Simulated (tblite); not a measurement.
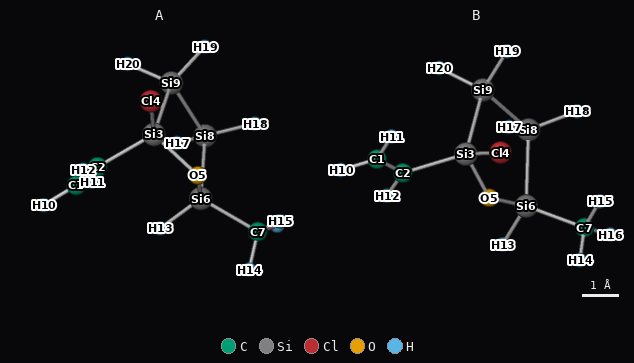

Two geometries of C3H11ClOSi4, drawn at one scale. One is the start of a relaxation, the other its converged end. Style: ball-and-stick. Shown at a tilt.

These are results of GFN2-xTB geometry optimisation, gas phase in tblite 0.8.0, not measurements. 

**Which geometry has the lower energy?**

Structure B is the relaxed one. The atom that moves furthest after the best rigid fit is Cl4 (1.74 Å). By element the largest moves are Cl 1.74 Å, O 1.39 Å, H 1.38 Å, C 0.96 Å, Si 0.74 Å. Among the contacts that change: Si3–Si6 2.777 → 3.079 Å, Si8–Si9 2.244 → 2.350 Å, Si3–Si9 2.243 → 2.327 Å, Si6–Si8 2.248 → 2.331 Å. Bond angles that change, for instance: Si3–O5–Si6 108.6° → 139.1°, O5–Si6–H13 113.3° → 101.1°, H17–Si8–H18 113.3° → 103.4°. Among other motions, torsion angles change about Si3–O5 by about 75°, C2–Si3 by about 65°, O5–Si6 by about 65°. The energy falls by 26.7 kcal/mol in 186 geometry steps. The run took 4.7 s on 1 thread of Arm Neoverse N1 (shared host).
